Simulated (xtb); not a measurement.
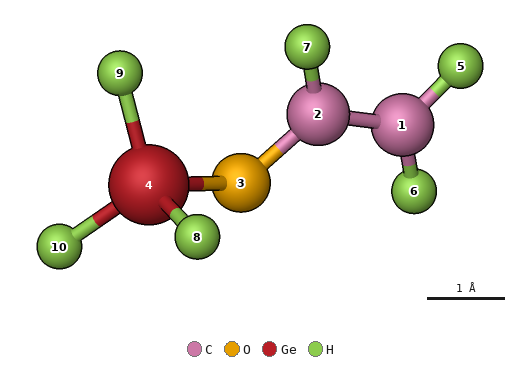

Figure 1. The structure as given in the input (ball-and-stick view, seen at a tilt; atoms are numbered from 1 in the order of the input). Sticks mark near contacts.

**Run report: C2H6GeO, geometry relaxation (part 1 of 4)**

- system: C2H6GeO, SMILES C=C[O][GeH3]
- method: GFN2-xTB (xtb 6.7.1 later snapshot)

The geometry comes from this level: PBE0-D4/def2-TZVP.

## Input (geom.xyz)
```
10

C      1.885200     0.223100     0.964200
C      0.623800     0.309500     0.564700
O      0.221400    -0.016400    -0.682100
Ge    -1.506700    -0.349900    -1.019500
H      2.151400     0.532000     1.965400
H      2.661900    -0.141400     0.303700
H     -0.150900     0.681400     1.238600
H     -1.845300    -1.758500    -0.506600
H     -2.339300     0.714300    -0.284400
H     -1.618300    -0.245100    -2.540900
```

Run as:
```bash
xtb geom.xyz -o vtight --gfn 2 --uhf 0 -P 1 | tee run.log
```

## The program's output
```
* xtb version 6.7.1
   ID    Z sym.   atoms
    1    6 C      1, 2
    2    8 O      3
    3   32 Ge     4
    4    1 H      5-10

           -------------------------------------------------
          |                Calculation Setup                |
           -------------------------------------------------

          program call               : xtb geom.xyz -o vtight --gfn 2 --uhf 0 -P 1
          coordinate file            : geom.xyz
          omp threads                :                     1

           -------------------------------------------------
          |                 G F N 2 - x T B                 |
           -------------------------------------------------

      * Hamiltonian:
        H0-scaling (s, p, d)           1.850000    2.230000    2.230000
        zeta-weighting                 0.500000
      * Dispersion:
        s8                             2.700000
        a1                             0.520000
        a2                             5.000000
        s9                             5.000000
      * Repulsion:
        kExp                           1.500000    1.000000
        rExp                           1.000000
      * Coulomb:
        alpha                          2.000000
        third order                    shell-resolved
        anisotropic                    true
        a3                             3.000000
        a5                             4.000000
        cn-shift                       1.200000
        cn-exp                         4.000000
        max-rad                        5.000000

          ...................................................
          :                      SETUP                      :
          :.................................................:
          :  # basis functions                  28          :
          :  # atomic orbitals                  27          :
          :  # shells                           15          :
          :  # electrons                        24          :
          :  max. iterations                   250          :
          :  Hamiltonian                  GFN2-xTB          :
          :  restarted?                      false          :
          :  GBSA solvation                  false          :
          :  PC potential                    false          :
          :  electronic temp.          300.0000000     K    :
          :  accuracy                    1.0000000          :
          :  -> integral cutoff          0.2500000E+02      :
          :  -> integral neglect         0.1000000E-07      :
          :  -> SCF convergence          0.1000000E-05 Eh   :
          :  -> wf. convergence          0.1000000E-03 e    :
          :  Broyden damping             0.4000000          :
          :  net charge                          0          :
          :  unpaired electrons                  0          :
          ...................................................

 iter      E             dE          RMSdq      gap      omega  full diag
   1    -13.3798796 -0.133799E+02  0.487E+00    4.67       0.0  T
   2    -13.4067757 -0.268961E-01  0.587E+00    5.12       1.0  T
   3    -13.4302329 -0.234572E-01  0.452E+00    5.12       1.0  T
   4    -13.4351819 -0.494895E-02  0.932E-01    5.10       1.0  T
   5    -13.4391088 -0.392690E-02  0.240E-01    5.12       1.0  T
   6    -13.4392424 -0.133665E-03  0.206E-01    5.11       1.0  T
   7    -13.4392832 -0.407905E-04  0.242E-02    5.12       1.3  T
   8    -13.4392836 -0.378971E-06  0.864E-03    5.12       3.7  T
   9    -13.4392839 -0.269113E-06  0.482E-03    5.12       6.6  T
  10    -13.4392839 -0.133003E-07  0.661E-04    5.12      47.8  T
  11    -13.4392839 -0.221519E-09  0.190E-04    5.12     166.9  T

   *** convergence criteria satisfied after 11 iterations ***

         #    Occupation            Energy/Eh            Energy/eV
      -------------------------------------------------------------
         1        2.0000           -0.7002232             -19.0540
       ...           ...                  ...                  ...
         6        2.0000           -0.5186233             -14.1125
         7        2.0000           -0.5018173             -13.6551
         8        2.0000           -0.4595204             -12.5042
         9        2.0000           -0.4512549             -12.2793
        10        2.0000           -0.4485375             -12.2053
        11        2.0000           -0.4330839             -11.7848
        12        2.0000           -0.3860809             -10.5058 (HOMO)
        13                         -0.1980498              -5.3892 (LUMO)
        14                         -0.1499149              -4.0794
        15                         -0.1243856              -3.3847
        16                         -0.1186853              -3.2296
        17                         -0.0638304              -1.7369
       ...                                ...                  ...
        27                          1.0055967              27.3637
      -------------------------------------------------------------
                  HL-Gap            0.1880311 Eh            5.1166 eV
             Fermi-level           -0.2920654 Eh           -7.9475 eV

 SCC (total)                   0 d,  0 h,  0 min,  0.003 sec
 SCC setup                      ...        0 min,  0.000 sec (  1.765%)
 Dispersion                     ...        0 min,  0.000 sec (  1.171%)
 classical contributions        ...        0 min,  0.000 sec (  0.192%)
 integral evaluation            ...        0 min,  0.000 sec ( 12.859%)
 iterations                     ...        0 min,  0.002 sec ( 56.642%)
 molecular gradient             ...        0 min,  0.001 sec ( 24.698%)
 printout                       ...        0 min,  0.000 sec (  2.406%)

         :::::::::::::::::::::::::::::::::::::::::::::::::::::
         ::                     SUMMARY                     ::
         :::::::::::::::::::::::::::::::::::::::::::::::::::::
         :: total energy             -13.307533520532 Eh    ::
         :: gradient norm              0.025263247061 Eh/a0 ::
         :: HOMO-LUMO gap              5.116585896408 eV    ::
         ::.................................................::
         :: SCC energy               -13.439282873434 Eh    ::
         :: -> isotropic ES            0.013139112250 Eh    ::
         :: -> anisotropic ES          0.002410006582 Eh    ::
         :: -> anisotropic XC          0.005543779018 Eh    ::
         :: -> dispersion             -0.004829338725 Eh    ::
         :: repulsion energy           0.131749352902 Eh    ::
         :: add. restraining           0.000000000000 Eh    ::
         :: total charge              -0.000000000000 e     ::
         :::::::::::::::::::::::::::::::::::::::::::::::::::::

      -----------------------------------------------------------
     |                   =====================                   |
     |                        A N C O P T                        |
     |                   =====================                   |
     |               Approximate Normal Coordinate               |
     |                Rational Function Optimizer                |
      -----------------------------------------------------------

          ...................................................
          :                      SETUP                      :
          :.................................................:
          :   optimization level         verytight          :
          :   max. optcycles                   200          :
          :   ANC micro-cycles                  20          :
          :   degrees of freedom                24          :
          :.................................................:
          :   RF solver                   davidson          :
          :   write xtbopt.log                true          :
          :   linear?                        false          :
          :   energy convergence         0.1000000E-06 Eh   :
          :   grad. convergence          0.2000000E-03 Eh/α :
          :   maximum RF displ.          1.0000000          :
          :   Hlow (freq-cutoff)         0.1000000E-01      :
          :   Hmax (freq-cutoff)         5.0000000          :
          :   S6 in model hess.         20.0000000          :
          ...................................................

generating ANC from exact Hessian ...
Using Lindh-Hessian (1995)
 Shifting diagonal of input Hessian by    8.4139747767569013E-003
 Lowest  eigenvalues of input Hessian
    0.000000    0.000000    0.000000    0.000000    0.000000    0.000000
    0.010000    0.012310    0.014894    0.019931    0.020363    0.022464
    0.026488    0.035245    0.038733    0.065756    0.083677    0.120613
 Highest eigenvalues
    0.483109    0.747622    0.986894    1.272676    1.686745    2.049590

........................................................................
.............................. CYCLE    1 ..............................
........................................................................

 iter      E             dE          RMSdq      gap      omega  full diag
   1    -13.4392839 -0.134393E+02  0.431E-05    5.12       0.0  T
   2    -13.4392839 -0.187939E-11  0.175E-05    5.12    1806.4  T
   3    -13.4392839 -0.147615E-11  0.244E-05    5.12    1296.8  T
     SCC iter.                  ...        0 min,  0.001 sec
     gradient                   ...        0 min,  0.001 sec
 * total energy  :   -13.3075335 Eh     change       -0.2847855E-10 Eh
   gradient norm :     0.0252626 Eh/α   predicted     0.0000000E+00 (-100.00%)
   displ. norm   :     0.1473690 α      lambda       -0.2031666E-02
   maximum displ.:     0.0745313 α      in ANC's #3, #4, #14, ...

........................................................................
.............................. CYCLE    2 ..............................
........................................................................

 iter      E             dE          RMSdq      gap      omega  full diag
   1    -13.4468970 -0.134469E+02  0.359E-01    5.16       0.0  T
   2    -13.4469153 -0.183092E-04  0.235E-01    5.16       1.0  T
   3    -13.4468807  0.345439E-04  0.122E-01    5.15       1.0  T
   4    -13.4469233 -0.425569E-04  0.412E-02    5.16       1.0  T
   5    -13.4469313 -0.799193E-05  0.882E-03    5.15       3.6  T
   6    -13.4469314 -0.692211E-07  0.580E-03    5.16       5.5  T
   7    -13.4469314 -0.869171E-07  0.149E-03    5.16      21.2  T
   8    -13.4469314 -0.523407E-09  0.384E-04    5.16      82.4  T
   9    -13.4469314 -0.344013E-09  0.101E-04    5.16     314.2  T
     SCC iter.                  ...        0 min,  0.001 sec
     gradient                   ...        0 min,  0.001 sec
 * total energy  :   -13.3089474 Eh     change       -0.1413873E-02 Eh
   gradient norm :     0.0112778 Eh/α   predicted    -0.1037897E-02 ( -26.59%)
   displ. norm   :     0.1714601 α      lambda       -0.8304340E-03
   maximum displ.:     0.1499452 α      in ANC's #3, #14, #15, ...

........................................................................
.............................. CYCLE    3 ..............................
........................................................................

 iter      E             dE          RMSdq      gap      omega  full diag
   1    -13.4520184 -0.134520E+02  0.385E-01    5.18       0.0  T
   2    -13.4520224 -0.399989E-05  0.247E-01    5.18       1.0  T
   3    -13.4519605  0.618695E-04  0.983E-02    5.18       1.0  T
   4    -13.4520287 -0.682013E-04  0.101E-02    5.18       3.1  T
   5    -13.4520288 -0.114761E-06  0.551E-03    5.18       5.7  T
   6    -13.4520288  0.900473E-09  0.325E-03    5.18       9.7  T
   7    -13.4520288 -0.313723E-07  0.811E-04    5.18      39.0  T
   8    -13.4520288 -0.488594E-09  0.113E-04    5.18     281.1  T
     SCC iter.                  ...        0 min,  0.001 sec
     gradient                   ...        0 min,  0.001 sec
 * total energy  :   -13.3093751 Eh     change       -0.4276820E-03 Eh
   gradient norm :     0.0063710 Eh/α   predicted    -0.4274247E-03 (  -0.06%)
   displ. norm   :     0.1018825 α      lambda       -0.1893789E-03
   maximum displ.:     0.0872067 α      in ANC's #3, #4, #8, ...

........................................................................
.............................. CYCLE    4 ..............................
........................................................................

 iter      E             dE          RMSdq      gap      omega  full diag
   1    -13.4517935 -0.134518E+02  0.203E-01    5.18       0.0  T
   2    -13.4517941 -0.634213E-06  0.123E-01    5.18       1.0  T
   3    -13.4517883  0.584258E-05  0.292E-02    5.17       1.1  T
   4    -13.4517946 -0.637866E-05  0.431E-03    5.18       7.3  T
   5    -13.4517947 -0.399439E-07  0.156E-03    5.18      20.2  T
   6    -13.4517947 -0.427568E-08  0.748E-04    5.18      42.3  T
   7    -13.4517947 -0.148484E-08  0.227E-04    5.18     139.0  T
     SCC iter.                  ...        0 min,  0.001 sec
     gradient                   ...        0 min,  0.001 sec
 * total energy  :   -13.3095243 Eh     change       -0.1492352E-03 Eh
   gradient norm :     0.0047859 Eh/α   predicted    -0.9567014E-04 ( -35.89%)
   displ. norm   :     0.2127369 α      lambda       -0.2847878E-03
   maximum displ.:     0.1936652 α      in ANC's #3, #8, #1, ...

........................................................................
.............................. CYCLE    5 ..............................
........................................................................

 iter      E             dE          RMSdq      gap      omega  full diag
   1    -13.4505600 -0.134506E+02  0.313E-01    5.17       0.0  T
   2    -13.4505621 -0.208959E-05  0.182E-01    5.17       1.0  T
   3    -13.4505556  0.648887E-05  0.366E-02    5.16       1.0  T
   4    -13.4505621 -0.647059E-05  0.141E-02    5.17       2.2  T
   5    -13.4505631 -0.104506E-05  0.399E-03    5.17       7.9  T
   6    -13.4505631 -0.263731E-07  0.138E-03    5.17      23.0  T
   7    -13.4505632 -0.473430E-08  0.383E-04    5.17      82.5  T
   8    -13.4505632 -0.800231E-10  0.147E-04    5.17     214.8  T
     SCC iter.                  ...        0 min,  0.001 sec
     gradient                   ...        0 min,  0.001 sec
 * total energy  :   -13.3096958 Eh     change       -0.1715165E-03 Eh
   gradient norm :     0.0032516 Eh/α   predicted    -0.1488405E-03 ( -13.22%)
   displ. norm   :     0.0785629 α      lambda       -0.4765167E-04
   maximum displ.:     0.0694641 α      in ANC's #3, #8, #1, ...

........................................................................
.............................. CYCLE    6 ..............................
........................................................................

 iter      E             dE          RMSdq      gap      omega  full diag
   1    -13.4511083 -0.134511E+02  0.151E-01    5.17       0.0  T
   2    -13.4511088 -0.529115E-06  0.846E-02    5.17       1.0  T
   3    -13.4511070  0.183665E-05  0.263E-02    5.17       1.2  T
   4    -13.4511089 -0.194689E-05  0.626E-03    5.17       5.1  T
   5    -13.4511091 -0.175112E-06  0.157E-03    5.17      20.1  T
   6    -13.4511091 -0.538417E-08  0.537E-04    5.17      58.9  T
   7    -13.4511091 -0.903347E-09  0.198E-04    5.17     160.0  T
     SCC iter.                  ...        0 min,  0.001 sec
     gradient                   ...        0 min,  0.001 sec
 * total energy  :   -13.3097239 Eh     change       -0.2802448E-04 Eh
   gradient norm :     0.0023079 Eh/α   predicted    -0.2397173E-04 ( -14.46%)
   displ. norm   :     0.0421457 α      lambda       -0.1503268E-04
   maximum displ.:     0.0356113 α      in ANC's #3, #1, #6, ...

........................................................................
.............................. CYCLE    7 ..............................
........................................................................

 iter      E             dE          RMSdq      gap      omega  full diag
   1    -13.4515385 -0.134515E+02  0.638E-02    5.17       0.0  T
   2    -13.4515386 -0.106099E-06  0.387E-02    5.17       1.0  T
   3    -13.4515369  0.169756E-05  0.156E-02    5.17       2.0  T
   4    -13.4515388 -0.187988E-05  0.151E-03    5.17      21.0  T
   5    -13.4515388 -0.126913E-08  0.517E-04    5.17      61.2  T
   6    -13.4515388 -0.226411E-09  0.465E-04    5.17      68.0  T
     SCC iter.                  ...        0 min,  0.001 sec
     gradient                   ...        0 min,  0.001 sec
 * total energy  :   -13.3097332 Eh     change       -0.9322537E-05 Eh
   gradient norm :     0.0014899 Eh/α   predicted    -0.7528542E-05 ( -19.24%)
   displ. norm   :     0.0296835 α      lambda       -0.4448912E-05
   maximum displ.:     0.0242549 α      in ANC's #3, #1, #9, ...
```

Time and hardware: the xtb run behind this (10 atoms in its input) needed 0.07 s (wall time) on one thread of Arm Neoverse V2. The host was shared, so the time is rough.
